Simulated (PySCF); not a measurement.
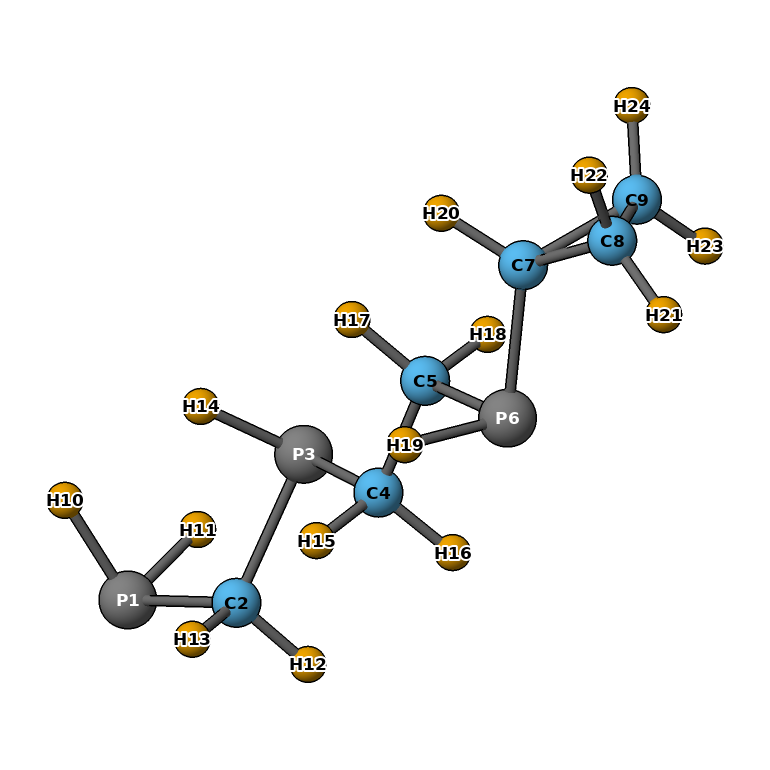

The questions are on ESP-fitted charges. The computed structure is the end point of a GFN2-xTB optimisation. No frequency run is at hand to confirm it as a minimum. Method: PBE0/pcSseg-1, gas phase (PySCF 2.14.0).

Question: Which atom carries the highest charge (most positive or least negative)?

Answer: C4 (0.31 e).

Question: And the lowest?

Answer: P3 (−0.50 e).

List the ESP-fitted charges.

```csv
atom,value (e)
P1,−0.39
C2,0.12
P3,−0.50
C4,0.31
C5,0.03
P6,−0.39
C7,0.13
C8,−0.32
C9,−0.38
H10,0.15
H11,0.16
H12,0.10
H13,0.04
H14,0.12
H15,−0.05
H16,0.00
H17,0.01
H18,0.06
H19,0.10
H20,0.07
H21,0.17
H22,0.14
H23,0.18
H24,0.15
```

The geometry is semi-empirical. Around P such bond lengths and angles can be off by a tenth of an ångström or more and by several degrees, and values that hang on the shape move with them.

Cost: the PBE0/pcSseg-1 NMR shielding run behind this (24 atoms in its input) took 3.1 min (wall time) on one thread (processor not recorded).
